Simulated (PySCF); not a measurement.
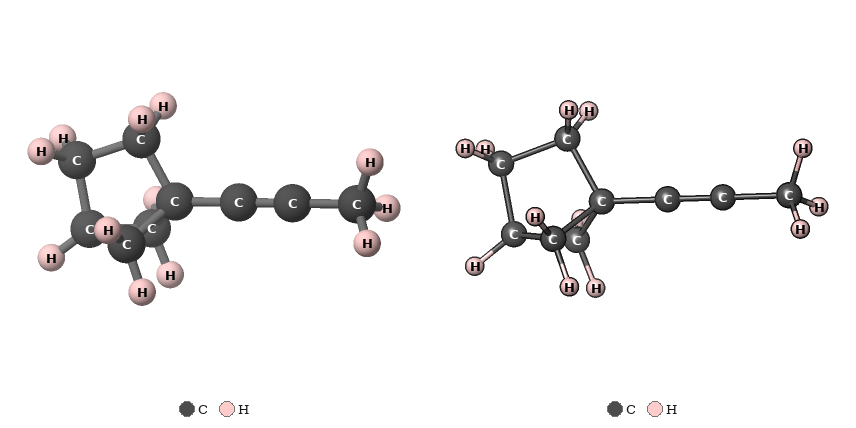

Two views of one molecule.

The computed structure is the end point of a PBE0-D3(BJ)/def2-SVP optimisation. No frequency run is at hand to confirm it as a minimum.

Description:

It has 21 atoms: 9 carbon and 12 hydrogen (C9H12). Its SMILES string is `CC#C[C@]12CC[C@H](C1)C2`. Independent rings (smallest set): 1 of 4 members, 1 of 5 members. Among its groups: alkyne. Coordination, clear cases only: 3 C tetrahedral; 2 C linear.

More results for the same structure follow; atom numbers are the same in all pictures, views and colours differ.

## Geometry

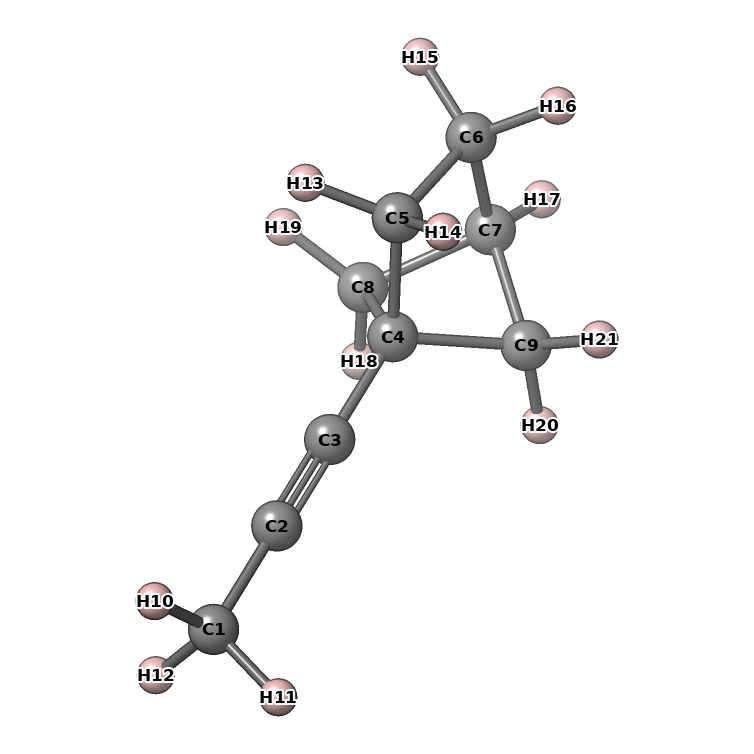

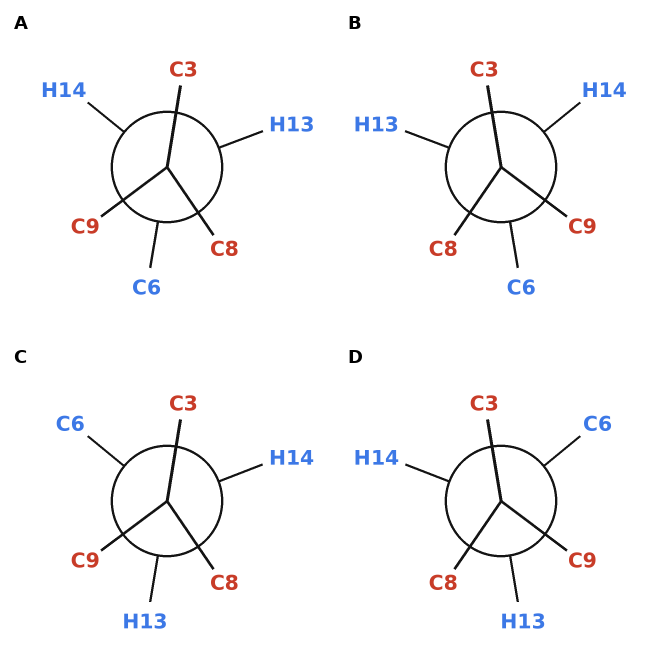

Atoms fade into the background with distance from the viewer. Bonds that would overlap in a projection are set slightly apart. No frequency run is at hand to confirm it as a minimum.

Which Newman projection shows the view along C4–C5, with C4 in front?

B. The torsion angle C8–C4–C5–C6 is −44°, synclinal (gauche).

## Bond orders

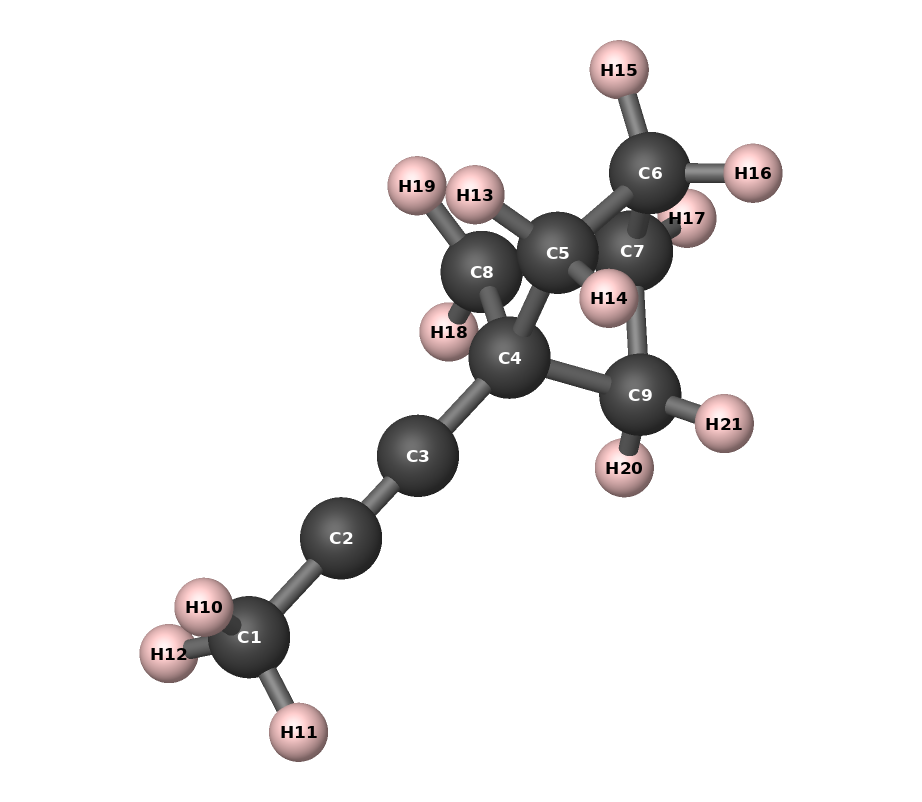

Every bond is drawn as one stick. No frequency run is at hand to confirm it as a minimum. Method: PBE0/pcSseg-1 in chloroform (IEF-PCM) (PySCF 2.14.0).

Which bond between heavy atoms has the highest Mayer bond order?

C2–C3, 2.31, at a length of 1.214 Å.

List the Mayer bond orders of C1–C2, C2–C3, C3–C4, C4–C5, C4–C8, C4–C9, C5–C6, C6–C7, C7–C8, C7–C9 (bonds between heavy atoms, one of each equivalent set). Atoms whose distances differ by more than 0.02 Å in this geometry are listed apart.

```tsv
bond	Mayer order	length (Å)
C1–C2	1.29	1.454
C2–C3	2.31	1.214
C3–C4	1.05	1.446
C4–C5	1.01	1.543
C4–C8	0.92	1.555
C4–C9	0.92	1.555
C5–C6	0.99	1.550
C6–C7	0.99	1.532
C7–C8	0.94	1.543
C7–C9	0.94	1.543
```

## NMR shielding

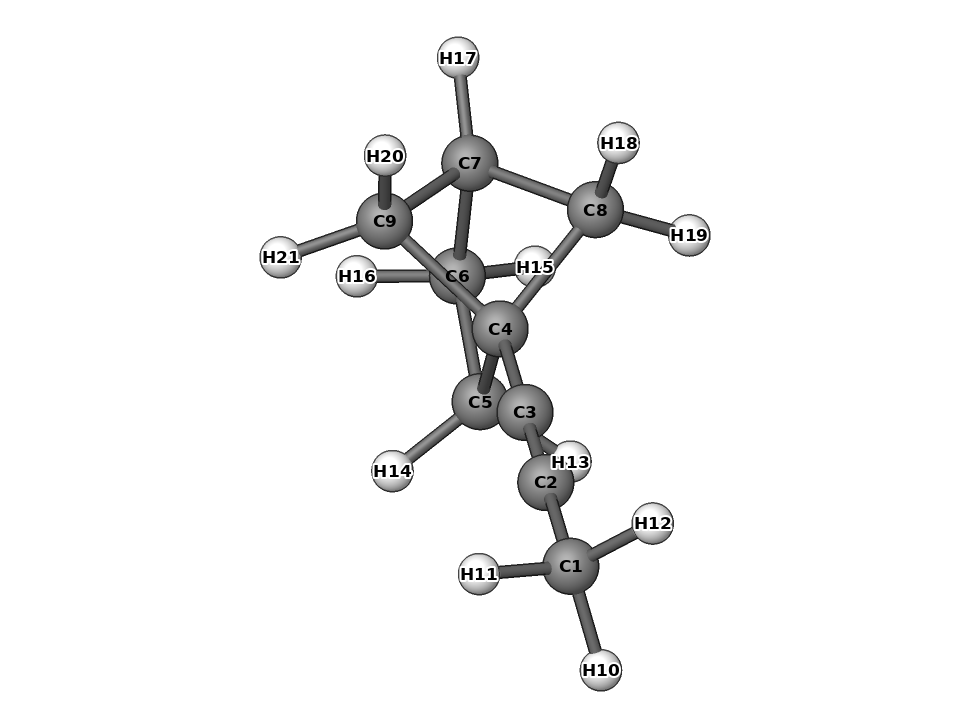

The questions are on isotropic NMR shieldings of the H atoms. No frequency run is at hand to confirm it as a minimum. Method: GIAO PBE0/pcSseg-1 NMR shielding, non-relativistic, IEF-PCM dimethylsulfoxide (PySCF 2.14.0).

Give the isotropic NMR shieldings of the H atoms atom by atom.

| atom | σ (ppm) |
| --- | --- |
| H10 | 29.24 |
| H11 | 29.23 |
| H12 | 29.23 |
| H13 | 29.59 |
| H14 | 29.60 |
| H15 | 29.58 |
| H16 | 29.58 |
| H17 | 29.12 |
| H18 | 29.63 |
| H19 | 30.09 |
| H20 | 29.64 |
| H21 | 30.08 |

## Electronic properties

No frequency run is at hand to confirm it as a minimum. Method: PBE0/pcSseg-1 in dimethylsulfoxide (IEF-PCM) (PySCF 2.14.0).

Give the HOMO–LUMO gap at this level.

8.31 eV.

Give the dipole moment at this level.

0.12 D.

Estimate the HOMO energy (Kohn–Sham orbital).

−7.18 eV.

Wall times with 21 atoms in the input: PBE0/pcSseg-1 NMR shielding (2 runs), 38 to 41 s each; PBE0-D3(BJ)/def2-SVP geometry optimisation, 72 s. They ran on one thread (processor not recorded). Each time covers all that its run computed.
